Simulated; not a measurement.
# W2O: one candidate structure, part 2 of 3

Where does W2O go from the start given, anti-rutile type (P4_2/mnm, No. 136)?

DFT PBE, scalar-relativistic, plane waves, PAW. The steps go on from the part before.

## 4. Relaxing cell and atoms (candidate A)

input.yaml reads:

```yaml
crystal:
  lattice:
    - [4.9240828524, 0.0, 0.0]
    - [0.0, 4.9240828524, 0.0]
    - [0.0, 0.0, 3.2465429461]
  atoms:
    - { symbol: W, position: [0.2998585121, 0.2998585121, 0.0] }
    - { symbol: W, position: [0.2001414879, 0.7998585121, 0.5] }
    - { symbol: W, position: [0.7001414879, 0.7001414879, 0.0] }
    - { symbol: W, position: [0.7998585121, 0.2001414879, 0.5] }
    - { symbol: O, position: [0.0, 0.0, 0.0] }
    - { symbol: O, position: [0.5, 0.5, 0.5] }
basis:
  ecutwfc: 420
kpoints:
  mp_grid: { grid: [8, 8, 12] }
hamiltonian:
  xc: pbe
scf:
  occupations: { method: gaussian, width: 0.1 }
output:
  forces: true
  stress: true
  eigenvalues: true
relax:
  adjacent_minimum: "off"
  f_tol: 0.01
  max_steps: 80
  cell: { stress_tol: 0.05 }
```

Launch:

```
$ dft run input.yaml --threads 1 --pin off --max-ram 2560MiB --backend cpu --events-out ev --progress --plain --runs-dir out
```

The program printed:

```text
Warning: RAYON_NUM_THREADS=1 ignored (pool sized by the plan → 1); use --threads N
Engine: dft, x86_64-unknown-linux-gnu
Pseudopotentials: kind: paw
Pseudopotential: W, paw, valence charge 14, recommended cutoff 420 eV (normal), W.paw
Pseudopotential: O, paw, valence charge 6, recommended cutoff 420 eV (normal), O.paw
Functional definition: PBE
  parameter kappa = 0.804
  parameter beta = 0.06672455060314922
  exchange = pbe_x(kappa = kappa, mu = beta*pi^2/3)
  correlation = pbe_c(beta = beta)
Crystal: 6 atoms, lattice volume = 78.718 Å³
Basis set: ecut = 420 eV, 1567 PW (Γ), exchange–correlation on 72×72×48 points (8 copies of the dense FFT grid, shifted against one another)
Bands: 41, of which v1, the nominal top of the filled ones, is band 34 counted from 1 (33 counted from 0)
Symmetry: 16 space group operations
Space group: P42/mnm (ITA 136), of the structure as read, at distance tolerance 4.3e-5 Å
k-points: 105 of 768
Non-local potential: W, projectors of the file, l = 0: 3, l = 1: 2, l = 2: 2, l = 3: 1
Non-local potential: O, projectors of the file, l = 0: 2, l = 1: 2, l = 2: 1
PAW form: soft (Blöchl's): semilocal exchange-correlation on the pseudo side does not see the compensation charge
PAW one-centre angular grid: W, 590 points (default); XC on 64 Gauss nodes
PAW one-centre angular grid: O, 110 points (default); XC on 64 Gauss nodes
Initial density: superposition of atomic densities (neutral atoms: chi_scale 0, normalization atom), corrected by the library's trained network
Initial wavefunctions: pseudopotential atomic-orbital guess
Functional: x = pbe(κ = 0.804, μ = 0.2195149727645171), c = pbe(β = 0.06672455060314922)
SCF iter   1: F=—  HF=-42667.543545 eV  |F-HF|=—  |Δ(HF+E_count)|=         —  Δρ=1.42e-2  dr2=9.87e-2  ethr=1.77e-3  ⟨swp⟩=4.5  Hψ=16549  notcnv=0
preconditioner: auto → Kerker (q_TF=auto, 2.663 Å⁻¹)  [metal: Δε(μ)=0.010 eV  Ē_g=8.466 eV  σ=0.100 eV  W_gap=0.06  n_scr=30 (ndim 8)  ℏωp=25.1 eV  f_vac=0.000  D(μ)=4.30/eV (n_scr^D=38)]
SCF iter   2: F=—  HF=-42667.529935 eV  |F-HF|=—  |Δ(HF+E_count)|=   1.36e-2  Δρ=6.65e-3  dr2=1.62e-2  ethr=1.45e-4  ⟨swp⟩=1.7  Hψ=5459  notcnv=0  defer=4
SCF iter   3: F=—  HF=-42667.529457 eV  |F-HF|=—  |Δ(HF+E_count)|=   4.78e-4  Δρ=1.93e-3  dr2=1.35e-3  ethr=2.38e-5  ⟨swp⟩=2.2  Hψ=5717  notcnv=0  defer=4
SCF iter   4: F=—  HF=-42667.529608 eV  |F-HF|=—  |Δ(HF+E_count)|=   1.51e-4  Δρ=2.45e-4  dr2=3.39e-5  ethr=1.99e-6  ⟨swp⟩=2.3  Hψ=6251  notcnv=0  defer=4
SCF iter   5: F=—  HF=-42667.529544 eV  |F-HF|=—  |Δ(HF+E_count)|=   6.32e-5  Δρ=4.10e-5  dr2=1.34e-6  ethr=4.99e-8  ⟨swp⟩=2.2  Hψ=5331  notcnv=0  defer=6
SCF iter   6: F=-42667.529544 eV  HF=-42667.529544 eV  |F-HF|=2.66e-8  |Δ(HF+E_count)|=   1.50e-7  Δρ=7.64e-6  dr2=5.26e-8  ethr=1.47e-10  ⟨swp⟩=9.6  Hψ=19225  notcnv=0
SCF 1 converged in 6 iterations: F = -42667.529544 eV  dr2 = 5.26e-8
relax step   1: F+E_penalty+E_count = -42667.52954420 eV  Δ(F+E_penalty+E_count) = +0.000e0 eV  max|allowed force component| = 1.251e-2 eV/Å  Δτ_max = 0.0000 Å  P = -0.290 GPa  Ω = 78.718 Å³  (6 SCF iters, dr2 threshold 1.00e-7 eV, accepted)
Crystal: 6 atoms, lattice volume = 78.582 Å³
Basis set: ecut = 420 eV, 1535 PW (Γ), exchange–correlation on 72×72×48 points (8 copies of the dense FFT grid, shifted against one another)
Initial density: handed on by an earlier stage of this run
Initial wavefunctions: those handed on with the density
iter 1 solved again at ethr=2.05e-5 eV; its pass at ethr=3.10e-3 eV (dr2=1.39e-2 eV) is discarded
SCF iter   1: F=—  HF=-42667.542436 eV  |F-HF|=—  |Δ(HF+E_count)|=         —  Δρ=4.16e-3  dr2=1.38e-2  ethr=2.05e-5  ⟨swp⟩=1.3  Hψ=20401  notcnv=0
preconditioner: auto → Kerker (q_TF=auto, 2.663 Å⁻¹)  [metal: Δε(μ)=0.017 eV  Ē_g=8.531 eV  σ=0.100 eV  W_gap=0.09  n_scr=30 (ndim 8)  ℏωp=25.1 eV  f_vac=0.000  D(μ)=3.89/eV (n_scr^D=38)]
SCF iter   2: F=—  HF=-42667.539686 eV  |F-HF|=—  |Δ(HF+E_count)|=   2.75e-3  Δρ=2.24e-3  dr2=4.29e-3  ethr=2.03e-5  ⟨swp⟩=1.3  Hψ=4345  notcnv=0
SCF iter   3: F=—  HF=-42667.538418 eV  |F-HF|=—  |Δ(HF+E_count)|=   1.27e-3  Δρ=3.31e-4  dr2=8.53e-5  ethr=6.30e-6  ⟨swp⟩=2.1  Hψ=5690  notcnv=0
SCF iter   4: F=—  HF=-42667.538339 eV  |F-HF|=—  |Δ(HF+E_count)|=   7.94e-5  Δρ=1.24e-4  dr2=7.80e-6  ethr=1.25e-7  ⟨swp⟩=2.0  Hψ=6086  notcnv=0
iter 5 did not close the SCF: its close was put off for the readings that it lacked (scf_convergence_deferred on its scf_iter line)
SCF iter   5: F=-42667.538338 eV  HF=-42667.538338 eV  |F-HF|=1.17e-8  |Δ(HF+E_count)|=   1.14e-6  Δρ=1.98e-5  dr2=1.89e-7  ethr=1.15e-8  ⟨swp⟩=2.5  Hψ=6740  notcnv=0
SCF iter   6: F=-42667.538338 eV  HF=-42667.538338 eV  |F-HF|=5.96e-9  |Δ(HF+E_count)|=   5.60e-9  Δρ=3.73e-6  dr2=1.29e-8  ethr=2.78e-10  ⟨swp⟩=3.1  Hψ=16677  notcnv=0
SCF 2 converged in 6 iterations: F = -42667.538338 eV  dr2 = 1.29e-8
relax step   2: F+E_penalty+E_count = -42667.53833778 eV  Δ(F+E_penalty+E_count) = -8.794e-3 eV  max|allowed force component| = 2.264e-2 eV/Å  Δτ_max = 0.0081 Å  P = +0.519 GPa  Ω = 78.582 Å³  energy of the carried Pulay correction = +2.961e-4 eV  (6 SCF iters, dr2 threshold 6.00e-7 eV, accepted)
Crystal: 6 atoms, lattice volume = 78.902 Å³
Basis set: ecut = 420 eV, 1519 PW (Γ), exchange–correlation on 72×72×48 points (8 copies of the dense FFT grid, shifted against one another)
iter 1 solved again at ethr=1.37e-5 eV; its pass at ethr=3.10e-3 eV (dr2=9.30e-3 eV) is discarded
SCF iter   1: F=—  HF=-42667.540764 eV  |F-HF|=—  |Δ(HF+E_count)|=         —  Δρ=3.35e-3  dr2=9.15e-3  ethr=1.37e-5  ⟨swp⟩=1.6  Hψ=20120  notcnv=0
preconditioner: auto → Kerker (q_TF=auto, 2.662 Å⁻¹)  [metal: Δε(μ)=0.013 eV  Ē_g=8.487 eV  σ=0.100 eV  W_gap=0.07  n_scr=30 (ndim 8)  ℏωp=25.1 eV  f_vac=0.000  D(μ)=3.36/eV (n_scr^D=30)]
SCF iter   2: F=—  HF=-42667.538950 eV  |F-HF|=—  |Δ(HF+E_count)|=   1.81e-3  Δρ=1.86e-3  dr2=3.01e-3  ethr=1.35e-5  ⟨swp⟩=1.3  Hψ=4342  notcnv=0
SCF iter   3: F=—  HF=-42667.538049 eV  |F-HF|=—  |Δ(HF+E_count)|=   9.00e-4  Δρ=2.23e-4  dr2=3.91e-5  ethr=4.42e-6  ⟨swp⟩=2.1  Hψ=5747  notcnv=0
SCF iter   4: F=—  HF=-42667.537973 eV  |F-HF|=—  |Δ(HF+E_count)|=   7.63e-5  Δρ=8.77e-5  dr2=3.55e-6  ethr=5.75e-8  ⟨swp⟩=2.0  Hψ=6041  notcnv=0
iter 5 did not close the SCF: its close was put off for the readings that it lacked (scf_convergence_deferred on its scf_iter line)
SCF iter   5: F=-42667.537972 eV  HF=-42667.537972 eV  |F-HF|=7.32e-8  |Δ(HF+E_count)|=   7.09e-7  Δρ=1.62e-5  dr2=1.88e-7  ethr=5.22e-9  ⟨swp⟩=2.0  Hψ=6189  notcnv=0
SCF iter   6: F=-42667.537972 eV  HF=-42667.537972 eV  |F-HF|=5.31e-9  |Δ(HF+E_count)|=   1.70e-8  Δρ=3.37e-6  dr2=1.14e-8  ethr=2.77e-10  ⟨swp⟩=3.2  Hψ=15363  notcnv=0
SCF 3 converged in 6 iterations: F = -42667.537972 eV  dr2 = 1.14e-8
relax step   3: F+E_penalty+E_count = -42667.53797247 eV  Δ(F+E_penalty+E_count) = +3.653e-4 eV  max|allowed force component| = 1.253e-2 eV/Å  Δτ_max = 0.0084 Å  P = -0.265 GPa  Ω = 78.902 Å³  energy of the carried Pulay correction = -4.024e-4 eV  (6 SCF iters, dr2 threshold 6.00e-7 eV, accepted)
[... 11 lines left out ...]
relax step   4: F+E_penalty+E_count = -42667.53936760 eV  Δ(F+E_penalty+E_count) = -1.395e-3 eV  max|allowed force component| = 1.099e-2 eV/Å  Δτ_max = 0.0043 Å  P = -0.052 GPa  Ω = 78.788 Å³  energy of the carried Pulay correction = -1.529e-4 eV  (6 SCF iters, dr2 threshold 6.00e-7 eV, accepted)
[... 11 lines left out ...]
relax step   5: F+E_penalty+E_count = -42667.53944312 eV  Δ(F+E_penalty+E_count) = -7.552e-5 eV  max|allowed force component| = 4.767e-3 eV/Å  Δτ_max = 0.0009 Å  P = +0.027 GPa  Ω = 78.774 Å³  energy of the carried Pulay correction = -1.226e-4 eV  (6 SCF iters, dr2 threshold 1.45e-8 eV, accepted)
[... 11 lines left out ...]
relax step   6: F+E_penalty+E_count = -42667.53983131 eV  Δ(F+E_penalty+E_count) = -3.882e-4 eV  max|allowed force component| = 4.621e-3 eV/Å  Δτ_max = 0.0000 Å  P = +0.034 GPa  Ω = 78.774 Å³  stress off target by 7.24e-2 GPa  SCF on the basis re-selected at this cell (its energy is not comparable with the rows above)  (6 SCF iters)
[... 12 lines left out ...]
relax step   7: F+E_penalty+E_count = -42667.53981199 eV  Δ(F+E_penalty+E_count) = +1.931e-5 eV  max|allowed force component| = 1.491e-4 eV/Å  Δτ_max = 0.0007 Å  P = -0.000 GPa  Ω = 78.790 Å³  energy of the carried Pulay correction = -3.437e-5 eV  (6 SCF iters, dr2 threshold 1.31e-8 eV, accepted)
iter 1 solved again at ethr=3.84e-8 eV; its pass at ethr=3.10e-3 eV (dr2=2.61e-5 eV) is discarded
SCF iter   1: F=—  HF=-42667.539940 eV  |F-HF|=—  |Δ(HF+E_count)|=         —  Δρ=3.63e-6  dr2=1.89e-9  ethr=3.84e-8  ⟨swp⟩=3.5  Hψ=28302  notcnv=0
eigensolver tolerance schedule: the retry pair's looser diagonalisation over-reported the residual by 13806.87 of it (diagonalisation noise at 0.21 of the residual, at the tolerance the schedule requests for it); recorded, not acted on — ethr = c·dr2/N_el stays at c = 1.0e-1
SCF iter   2: F=—  HF=-42667.539875 eV  |F-HF|=—  |Δ(HF+E_count)|=   6.47e-5  Δρ=1.90e-6  dr2=4.72e-10  ethr=2.78e-12  ⟨swp⟩=4.0  Hψ=10829  notcnv=0
SCF iter   3: F=—  HF=-42667.539875 eV  |F-HF|=—  |Δ(HF+E_count)|=  4.66e-10  Δρ=9.43e-7  dr2=1.12e-10  ethr=1.00e-12  ⟨swp⟩=1.4  Hψ=4389  notcnv=0
iter 4 did not close the SCF: its close was put off for the readings that it lacked (scf_convergence_deferred on its scf_iter line)
SCF iter   4: F=-42667.539875 eV  HF=-42667.539875 eV  |F-HF|=2.18e-11  |Δ(HF+E_count)|=  1.67e-10  Δρ=5.04e-8  dr2=1.52e-12  ethr=1.00e-12  ⟨swp⟩=1.1  Hψ=4335  notcnv=0
iter 5 did not close the SCF: its close was put off for the readings that it lacked (scf_convergence_deferred on its scf_iter line)
SCF iter   5: F=-42667.539875 eV  HF=-42667.539875 eV  |F-HF|=0.00e0  |Δ(HF+E_count)|=  7.28e-12  Δρ=1.38e-8  dr2=1.67e-13  ethr=1.00e-12  ⟨swp⟩=1.0  Hψ=4305  notcnv=0
iter 6 did not close the SCF: its close was put off for the readings that it lacked (scf_convergence_deferred on its scf_iter line)
SCF iter   6: F=-42667.539875 eV  HF=-42667.539875 eV  |F-HF|=2.91e-11  |Δ(HF+E_count)|=    0.00e0  Δρ=4.33e-9  dr2=1.39e-14  ethr=1.00e-12  ⟨swp⟩=1.0  Hψ=4305  notcnv=0
iter 7 did not close the SCF: its close was put off for the readings that it lacked (scf_convergence_deferred on its scf_iter line)
SCF iter   7: F=-42667.539875 eV  HF=-42667.539875 eV  |F-HF|=0.00e0  |Δ(HF+E_count)|=    0.00e0  Δρ=1.77e-9  dr2=1.13e-15  ethr=1.00e-12  ⟨swp⟩=1.0  Hψ=4305  notcnv=0
SCF iter   8: F=-42667.539875 eV  HF=-42667.539875 eV  |F-HF|=2.91e-11  |Δ(HF+E_count)|=  7.28e-12  Δρ=4.57e-10  dr2=1.49e-16  ethr=1.00e-12  ⟨swp⟩=1.1  Hψ=9094  notcnv=0
SCF 8 converged in 8 iterations: F = -42667.539875 eV  dr2 = 1.49e-16
relax step   8: F+E_penalty+E_count = -42667.53987528 eV  Δ(F+E_penalty+E_count) = -6.329e-5 eV  max|allowed force component| = 1.567e-4 eV/Å  Δτ_max = 0.0000 Å  P = +0.000 GPa  Ω = 78.790 Å³  stress off target by 4.64e-3 GPa  SCF on the basis re-selected at this cell (its energy is not comparable with the rows above)  (8 SCF iters)
basis re-selected at this cell: Δ(F+E_penalty+E_count) = -6.329e-5 eV, ΔP = +0.000 GPa vs the last step (what re-selecting the basis moved, of the pressure what is left beyond the Pulay correction that the steps carried, after the strain that the cell walked since its last selection, with what the two solves' SCF thresholds leave and, on support functions, any second-order correction that the steps lacked; it is no measure of the basis error at this ecutwfc). This SCF's stress stands 4.64e-3 GPa from its target on what of the cell is left free (relax.cell.stress_tol is 5.00e-2 GPa) and its largest allowed force component is 1.57e-4 eV/Å (relax.f_tol is 1.00e-2 eV/Å): within both
SCF converged after 8 iterations
Free energy (F): -42667.539875 eV
Harris-Foulkes:  -42667.539875 eV  (|F-HF|=2.91e-11)
Internal energy: -42667.521664 eV  (E = F + TS)
E sigma→0 (E₀):  -42667.530770 eV
Entropy (-TS):   -0.018211 eV (-3.035 meV/atom)
Fermi energy:    20.827860 eV
--- Per-component energies (eV) ---
  E_band       = -381.608265
  E_kinetic    = 2157.227188
  E_local      = -3289.547558  (includes V_loc(G=0)·N_el)
  E_nonlocal   = 102.511234
  E_hartree    = 1181.187712
  E_xc         = -1212.383013
  E_vxc        = -1140.084477  (∫ρ·V_xc dr)
  E_paw        = -34568.012340  (= ΣΔE_a)
  E_vpaw       = -574.094846  (= ΣTr[D̂ρ^β])
  E_aug_tail   = 0.004769  (compensation charges beyond the density's cutoff)
  E_ewald      = -7038.509657
  E_smearing   = -0.018211  (= −TS)
  E_closure    = -0.000000  (closes the sum)
  Σ components = -42667.539875   (vs F -42667.539875, Δ=0.00e0)
--- Forces (eV/Å), atoms counted from 1 ---
  atom   1  W     -0.00015666    -0.00015666     0.00000000
  atom   2  W      0.00015666    -0.00015666     0.00000000
  atom   3  W      0.00015666     0.00015666     0.00000000
  atom   4  W     -0.00015666     0.00015666     0.00000000
  atom   5  O     -0.00000000    -0.00000000     0.00000000
  atom   6  O      0.00000000     0.00000000     0.00000000
  max |Σ_I F_I| component: 8.67e-18 eV/Å
--- Stress (GPa, compression-positive) ---
       -0.002255       0.000000       0.000000
        0.000000      -0.002255       0.000000
        0.000000       0.000000       0.004641
  P = ⅓ Tr σ = 0.0000 GPa (0.000 kbar)
--- Band table (eV; the first three rows and the last of 105) ---
  k-point 0: bands = ["-54.1376", "-54.0652", "-54.0652", "-54.0588", "-19.2120", "-18.6039", "-18.4802", "-18.4744", "-18.4744", "-18.3708", "-18.3429", "-18.3429", "-18.2332", "-17.9599", "-17.9599", "-17.8424", "-2.6332", "-1.4746", "10.4500", "10.4548", "10.4548", "11.9655", "11.9655", "12.3842", "13.7535", "16.0942", "18.2116", "18.6963", "18.7507", "18.7507", "18.8946", "18.8946", "19.1004", "19.3968", "19.8424", "21.1678", "21.7750", "21.7750", "23.5010", "23.5010", "23.6803"]
  k-point 1: bands = ["-54.1359", "-54.0648", "-54.0648", "-54.0598", "-19.1999", "-18.6087", "-18.4916", "-18.4667", "-18.4667", "-18.3612", "-18.3545", "-18.3545", "-18.2527", "-17.9656", "-17.9656", "-17.8507", "-2.6000", "-1.4836", "10.3993", "10.5417", "10.5417", "11.9678", "11.9678", "12.3320", "13.9261", "16.1534", "18.0790", "18.0947", "18.0947", "18.8070", "18.9480", "19.5397", "19.5737", "19.5737", "19.9197", "21.2773", "21.6584", "21.6584", "23.4090", "23.6268", "23.6268"]
  k-point 2: bands = ["-54.1310", "-54.0639", "-54.0639", "-54.0627", "-19.1647", "-18.6201", "-18.5266", "-18.4450", "-18.4450", "-18.3852", "-18.3852", "-18.3331", "-18.3057", "-17.9822", "-17.9822", "-17.8752", "-2.5068", "-1.5128", "10.3079", "10.7763", "10.7763", "11.9776", "11.9776", "12.1812", "14.3742", "16.3160", "17.4809", "17.4809", "17.7997", "18.5737", "19.1222", "19.8698", "20.0808", "20.2271", "20.2271", "21.4613", "21.4613", "21.5736", "22.9395", "23.4249", "23.8675"]
  k-point 104: bands = ["-54.0913", "-54.0913", "-54.0615", "-54.0615", "-19.0536", "-19.0536", "-18.6522", "-18.6522", "-18.3658", "-18.3658", "-18.3144", "-18.3144", "-18.0363", "-18.0363", "-18.0026", "-18.0026", "-1.9308", "-1.9308", "11.0180", "11.0180", "11.3455", "11.3455", "12.0609", "12.0609", "16.3826", "16.3826", "17.3846", "17.3846", "17.5884", "17.5884", "19.0460", "19.0460", "20.3418", "20.3418", "21.1154", "21.1154", "22.1313", "22.1313", "23.3870", "23.3870", "24.2721"]
--- Relaxed structure (6 steps of the walk, 6 accepted, 2 SCFs on fresh bases) ---
  F+E_penalty+E_count = -42667.53987528 eV   max|allowed force component| = 1.567e-4 eV/Å   (the final SCF, on the basis selected at the relaxed cell)
  cell:  # Å, volume = 78.7896 Å³
    - [4.889811001493211, -2.5239733885063473e-34, 0.0]
    - [-2.5239733885063473e-34, 4.889811001493211, 0.0]
    - [0.0, 0.0, 3.2952223590092347]
  atoms:
    - { symbol: W, position: [0.30183936954385054, 0.30183936954385054, 0.0] }
    - { symbol: W, position: [0.19816063045614946, 0.8018393695438506, 0.5] }
    - { symbol: W, position: [0.6981606304561494, 0.6981606304561494, 0.0] }
    - { symbol: W, position: [0.8018393695438506, 0.19816063045614946, 0.5] }
    - { symbol: O, position: [5.871562034918854e-20, 8.073397798013421e-20, 0.0] }
    - { symbol: O, position: [0.5, 0.5, 0.5] }
```

Wall time 3.6 min (1 thread of Intel Xeon Platinum 8259CL at 2.50GHz (Skylake/Cascade Lake), shared host); peak memory 0.57 GiB.

Step by step:

```csv
step,energy from step 1 (eV/cell),largest force component (eV/Å),pressure (GPa),volume (Å³)
1,0.0000,0.0125,-0.29,78.72
2,-0.0088,0.0226,0.52,78.58
3,-0.0084,0.0125,-0.26,78.90
4,-0.0098,0.0110,-0.05,78.79
5,-0.0099,0.0048,0.03,78.77
6,-0.0103,0.0046,0.03,78.77
7,-0.0103,0.0001,0.00,78.79
8,-0.0103,0.0002,0.00,78.79
```

Step 1 is the start. Steps 6, 8 each repeat the geometry before them on a plane-wave basis chosen anew, so the energy can jump there without any move.

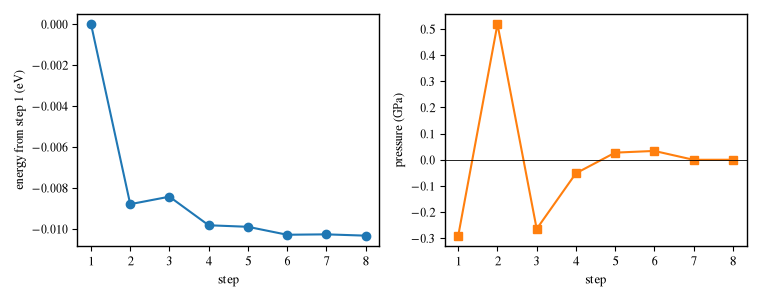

Energy and pressure along the relaxation.

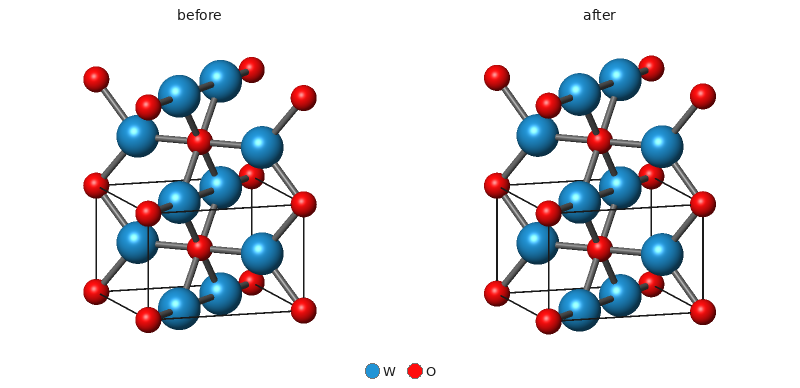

The structure before (left) and after (right) the relaxation, drawn at the same scale. The change is too small to see at this scale.

|  | before | after | change |
| --- | --- | --- | --- |
| a (Å) | 4.924 | 4.890 | -0.7 % |
| b (Å) | 4.924 | 4.890 | -0.7 % |
| c (Å) | 3.247 | 3.295 | +1.5 % |
| volume (Å³/atom) | 13.12 | 13.13 | +0.1 % |
| shortest distance (Å) | 2.088 | 2.087 | 0.0 % |
| space group (0.01 Å) | P4_2/mnm | P4_2/mnm | same |

The run keeps the 16 symmetry operations of the start, so it could not have lowered the symmetry.

## 5. Reference for the rattle test (candidate A)

input.yaml reads:

```yaml
crystal:
  lattice:
    - [0.0, 0.0, 3.295222359]
    - [4.8898110015, 0.0, 0.0]
    - [0.0, 4.8898110015, 0.0]
  atoms:
    - { symbol: W, position: [0.0, 0.3018393695, 0.3018393695] }
    - { symbol: W, position: [0.5, 0.1981606305, 0.8018393695] }
    - { symbol: W, position: [0.0, 0.6981606305, 0.6981606305] }
    - { symbol: W, position: [0.5, 0.8018393695, 0.1981606305] }
    - { symbol: O, position: [0.0, 0.0, 0.0] }
    - { symbol: O, position: [0.5, 0.5, 0.5] }
basis:
  ecutwfc: 420
kpoints:
  mp_grid: { grid: [8, 6, 6] }
hamiltonian:
  xc: pbe
scf:
  occupations: { method: gaussian, width: 0.1 }
output:
  forces: true
  stress: true
  eigenvalues: true
```

Launch:

```
$ dft run input.yaml --threads 1 --pin off --max-ram 2560MiB --backend cpu --events-out ev --progress --plain --runs-dir out
```

The program printed, cut to the lines that bear on the results:

```text
[...]
SCF converged after 6 iterations
Free energy (F): -42667.522774 eV
[...]
E sigma→0 (E₀):  -42667.510869 eV
Entropy (-TS):   -0.023811 eV (-3.969 meV/atom)
Fermi energy:    20.866807 eV
[...]
--- Forces (eV/Å), atoms counted from 1 ---
  atom   1  W     -0.06278326    -0.06278326     0.00000000
  atom   2  W      0.06278326    -0.06278326     0.00000000
  atom   3  W      0.06278326     0.06278326     0.00000000
  atom   4  W     -0.06278326     0.06278326    -0.00000000
  atom   5  O      0.00000000    -0.00000000     0.00000000
  atom   6  O      0.00000000     0.00000000     0.00000000
[...]
--- Stress (GPa, compression-positive) ---
       -0.181390       0.000000       0.000000
        0.000000      -0.181390       0.000000
        0.000000       0.000000       0.179429
  P = ⅓ Tr σ = -0.0611 GPa (-0.611 kbar)
--- Band table (eV; the first three rows and the last of 50) ---
[...]
```

It took 11 s on 1 thread of Intel Xeon Platinum 8259CL at 2.50GHz (Skylake/Cascade Lake), shared host; peak memory 0.46 GiB.

(Part 2 of 3 ends here.)
